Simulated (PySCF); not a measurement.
C4H11FSi2

```xyz
18

F     1.0537    0.1324    2.0575
C     0.1295   -0.6833    1.4504
C     0.0205   -0.4366   -0.0274
C     1.0290    0.0347   -0.7562
Si    2.7640    0.4623   -0.1678
C    -1.3280   -0.7487   -0.5922
Si   -2.4812    0.7752   -0.4905
H    -0.8276   -0.4947    1.9497
H     0.4467   -1.7156    1.6514
H     0.8305    0.1780   -1.8119
H     3.5755    0.6049   -1.3845
H     2.7768    1.7233    0.5705
H     3.3215   -0.6278    0.6344
H    -1.2301   -1.0431   -1.6374
H    -1.7753   -1.5879   -0.0569
H    -3.7789    0.3968   -1.0529
H    -1.8855    1.8671   -1.2566
H    -2.6499    1.1693    0.9089
```

Geometry: GFN2-xTB.

Method: PySCF, PBE0/pcSseg-1, SCF density, gas phase, non-relativistic.

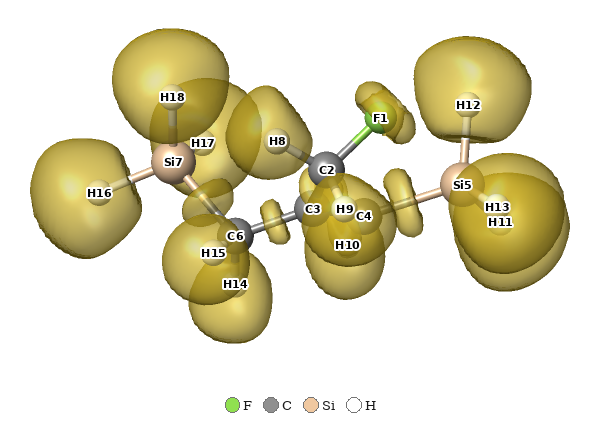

Figure 1. Isosurface of the ELF at 0.85 (yellow), seen from one side. Core shells and regions of very low density are left out.

Q: Describe the localisation domains.

A: The ELF exceeds this value in three regions between bonded C–C atoms (shared pairs), two regions between bonded C–Si atoms (shared pairs), eleven regions around hydrogen nuclei and one region wrapped around F (its lone pairs, merged into a ring or cap). Profiles from the grid: C–C (1.33 Å): the ELF peaks at about 0.90 between the atoms: a short, multiple covalent bond. C–F (1.37 Å): the ELF peaks at about 0.85 between the atoms; a polar covalent bond.

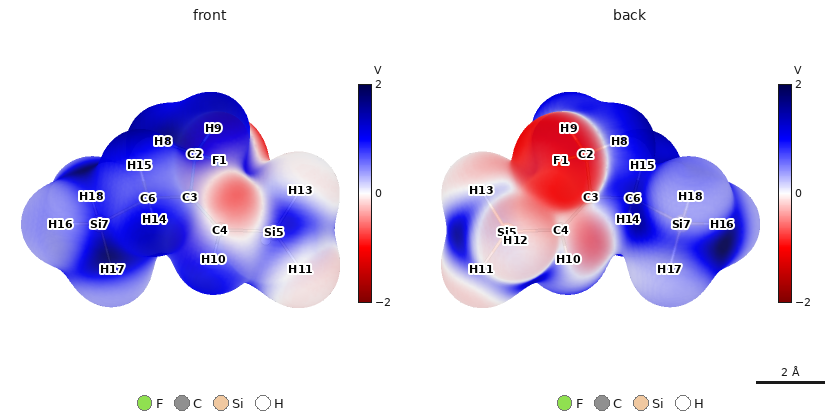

Figure 2. The molecular electrostatic potential painted on the density surface at 0.004 e/bohr³, seen from the front and from behind; the colour scale runs from red (negative) to blue (positive).

Q: Where is the surface potential most negative and most positive?

A: The most negative region (about −1.0 V) lies over F1, the most positive (about +1.8 V) over Si7.

Q: What dipole moment does the calculation give?

A: Its dipole moment is 2.61 D.

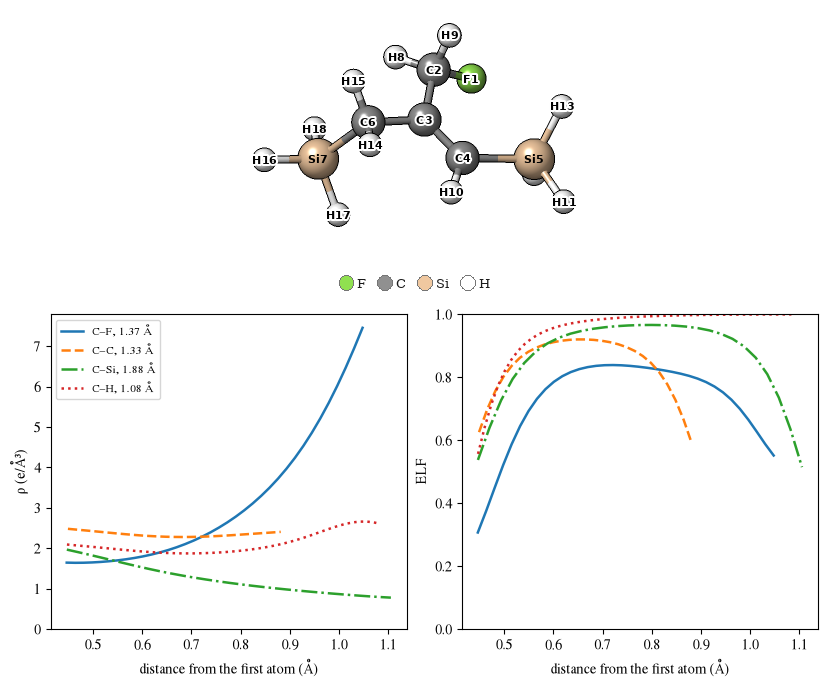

Figure 3. Total electron density and ELF along straight lines between neighbouring atoms. The curves leave out the atomic cores. The structure is drawn too.

Q: What can be read from the curves?

A: C–F (1.37 Å): ρ at the midpoint is about 2.1 e/Å³, with its minimum of 1.6 e/Å³ about 0.5 Å from C; the ELF peaks at about 0.85 between the atoms, as expected for a polar covalent bond.
C–C (1.33 Å): ρ is about 2.3 e/Å³ halfway; the ELF peaks at about 0.90 between the atoms; a multiple bond.
C–Si (1.88 Å): ρ at the midpoint is about 0.93 e/Å³; the ELF peaks at about 0.95 between the atoms: a covalent bond.
C–H (1.08 Å): ρ is about 2 e/Å³ halfway; the ELF climbs to about 1 towards the hydrogen, as it does in any bond to H; an ordinary covalent bond to hydrogen.

The PBE0/pcSseg-1 NMR shielding run behind this (18 atoms in its input) needed 69 s on one thread of Arm Neoverse N1, with a peak memory of 0.85 GiB. The host was shared, so the time is rough.
